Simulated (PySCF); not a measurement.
# Single-point calculation of NH₃

NH₃, SMILES N, computed with RPA/6-31G, RHF (PySCF 2.14.0).

The geometry comes from this level: PBE0-D4/def2-TZVP.

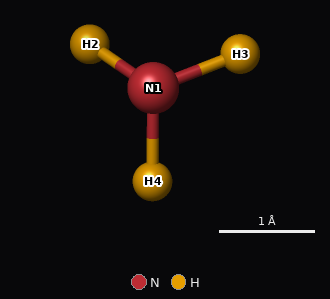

*The structure as given in the input (ball-and-stick view, seen at a tilt; atoms are numbered from 1 in the order of the input).*

## Input (input.py)
```python
# N
from pyscf import gto
from pyscf.gw.rpa import RPA

mol = gto.Mole()
mol.atom = '''
N     -0.132111     0.471430     0.209627
H      0.926854    -0.570357     1.415745
H     -1.677094    -0.570584    -0.224707
H      0.882351     0.669492    -1.400665
'''
mol.basis = '6-31g'
mol.unit = 'bohr'
mol.verbose = 3
mol.max_memory = 1860
mol.charge = 0
mol.spin = 0
mol.build()

mf = mol.RHF()
mf.conv_tol = 1e-10
mf.kernel()
if not mf.converged:
    mf = mf.newton().run(mf.mo_coeff, mf.mo_occ)

rpa = RPA(mf, frozen=1)
rpa.kernel()
e_exx = mf.e_tot
e_tot = e_exx + rpa.e_corr
print('Final energy', e_tot)
```

Launch command:
```bash
OMP_NUM_THREADS=1 python input.py
```

## What the program printed
```
converged SCF energy = -56.1613571116493
E(RPA) = -56.2955930263222  E_corr = -0.133431466876914  E_hf = -56.1621615594453
Final energy -56.29478857852622
```

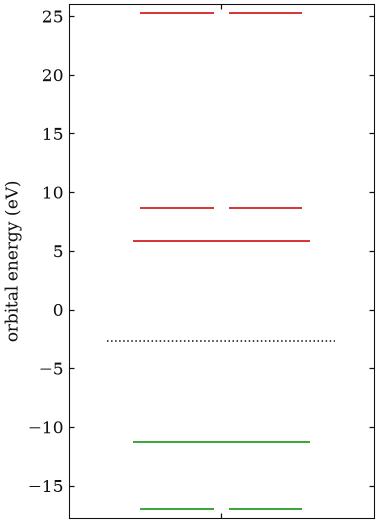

*Orbital energies near the frontier (SCF reference); the dotted line parts filled from empty levels, and levels within 0.02 eV of each other stand side by side.*

Highest filled −11.26 eV, lowest empty 5.87 eV, 17.13 eV apart.

## Key numbers

```json
{"quantity": "outcome", "value": "converged"}
{"quantity": "total energy", "value": "−56.294789 hartree"}
{"quantity": "SCF energy", "value": "−56.161357 hartree"}
{"quantity": "correlation energy", "value": "−0.133431 hartree"}
{"quantity": "basis functions", "value": "15"}
{"quantity": "HOMO of the SCF reference", "value": "−11.26 eV"}
{"quantity": "LUMO of the SCF reference", "value": "5.87 eV"}
{"quantity": "hardware", "value": "1 thread of Arm Neoverse V1, 24 GiB of memory available, shared host"}
{"quantity": "wall time", "value": "0.78 s"}
{"quantity": "peak memory", "value": "0.12 GiB"}
```
